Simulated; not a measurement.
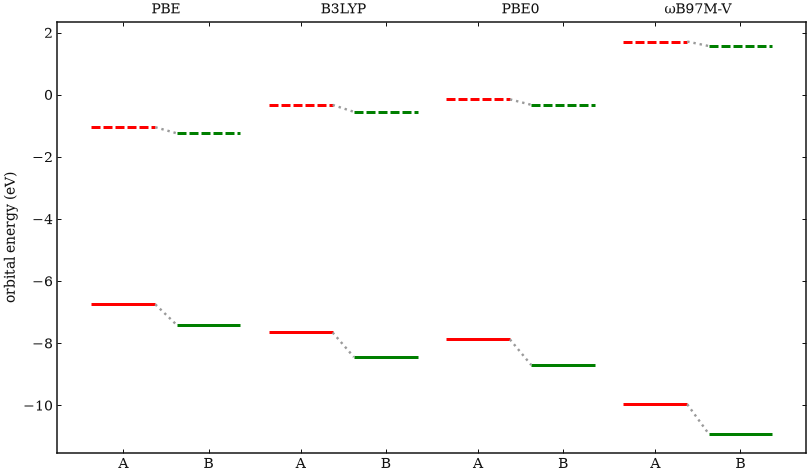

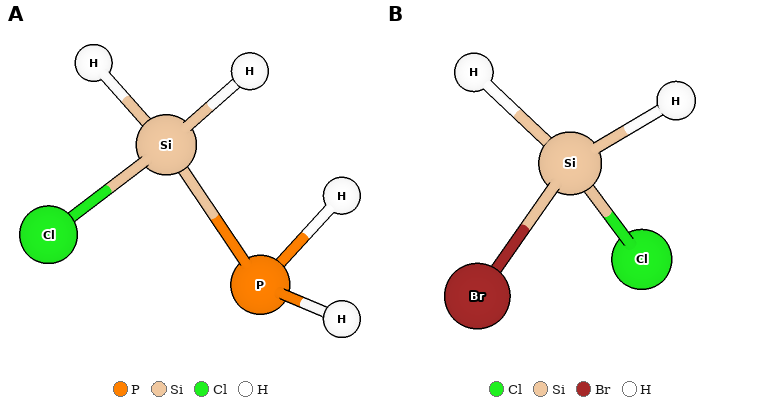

One change: A, SiPH₄Cl (SMILES P[SiH2]Cl), becomes B, SiH₂BrCl (SMILES Cl[SiH2]Br). PH₂ on Si is replaced by Br. HOMO (solid) and LUMO (dashed) computed in def2-TZVPP at PBE0-D4/def2-TZVP geometries, both minima by their frequencies, gas phase. Empty levels above zero depend strongly on the basis.

> What does the change do to HOMO and LUMO?

PBE: the HOMO falls by 0.66 eV, the LUMO falls by 0.19 eV, and the separation goes from 5.70 to 6.17 eV. B3LYP: the HOMO falls by 0.79 eV, the LUMO falls by 0.22 eV, and the separation goes from 7.33 to 7.89 eV. PBE0: the HOMO falls by 0.82 eV, the LUMO falls by 0.18 eV, and the separation goes from 7.73 to 8.38 eV. ωB97M-V: the HOMO falls by 0.94 eV, the LUMO falls by 0.14 eV, and the separation goes from 11.68 to 12.48 eV.

> Do the functionals agree on the effect?

They agree on the direction for both levels; the HOMO shift lies between −0.94 and −0.66 eV and the LUMO shift between −0.22 and −0.14 eV, while the separations themselves differ by up to 6.3 eV between functionals.
